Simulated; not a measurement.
## Single-point calculation of MgHF

MgHF, computed with B3LYP/STO-3G, UKS.

A bond length was changed on purpose from its optimised value.

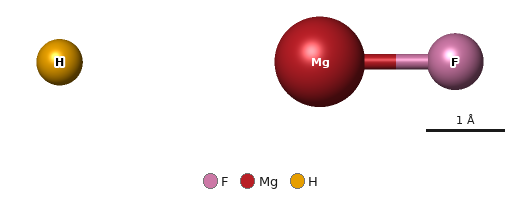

Figure 1. The input geometry (ball-and-stick view, seen on its broad side). Sticks mark near contacts. Bond lengths as drawn: F–Mg 1.76 Å.

## The input
```yaml
crystal:
  periodic: [false, false, false]
  atoms:
    - {symbol: F, position_ang: [-2.717324, 1.584614, -1.328112]}
    - {symbol: Mg, position_ang: [-1.324224, 0.760014, -0.648612]}
    - {symbol: H, position_ang: [1.353200, -0.824800, 0.657400]}
basis:
  gaussian: {orbitals: STO-3G}
magnetization: {spin_polarized: true}
hamiltonian: {xc: {name: B3LYP}}
accuracy: high
```

Run as:
```bash
dft run input.yaml --threads 1 --pin off --max-ram 2610MiB --events-out events.jsonl --progress --plain --runs-dir runs
```

## Output
```
Functional definition: B3LYP
  name "B3LYP"
  parameter a0 = 0.2
  parameter ax = 0.72
  parameter ac = 0.81
  exchange = (1 - a0 - ax)*slater_x + ax*b88_x + a0*exact_x
  correlation = (1 - ac)*vwn_rpa_c + ac*lyp_c
240 factors; integrals over basis functions are off by at most 2.7e-7 eV
mean field evaluation 1: about -8056.0886 eV, gradient 2.0e1 eV
mean field evaluation 2: about -8021.0596 eV, gradient 7.9e1 eV
mean field evaluation 4: about -8058.3114 eV, gradient 1.2e1 eV
mean field evaluation 8: about -8059.5710 eV, gradient 8.2e0 eV
mean field evaluation 16: about -8064.1373 eV, gradient 1.7e0 eV
mean field evaluation 32: about -8064.3871 eV, gradient 1.2e-3 eV
mean field -8064.38706347 eV, -296.3607583447 hartree, gradient 2.6e-9 eV, S^2 0.770202; 1 other end points of the search recorded, 0 dependent functions left out
reference -8064.38708847 eV, -296.3607592635 hartree; 11, 11 occupied and 4, 4 virtual orbitals, 240 factors
Total energy: -8064.38708847 eV, -296.3607592635 hartree
```

## Summary

| quantity | value |
| --- | --- |
| outcome | converged |
| total energy | −296.360759 hartree |
| basis functions | 15 |
| ⟨S²⟩ | 0.770 |
| SCF solution under orbital rotations | stable |
| hardware | 1 thread of AMD EPYC (Zen 4), 16 GiB of memory available, shared host |
| wall time | 2.1 s |
| peak memory | 0.15 GiB |

⟨S²⟩ is 0.77 against 0.00 for a pure state: the solution is spin-contaminated.
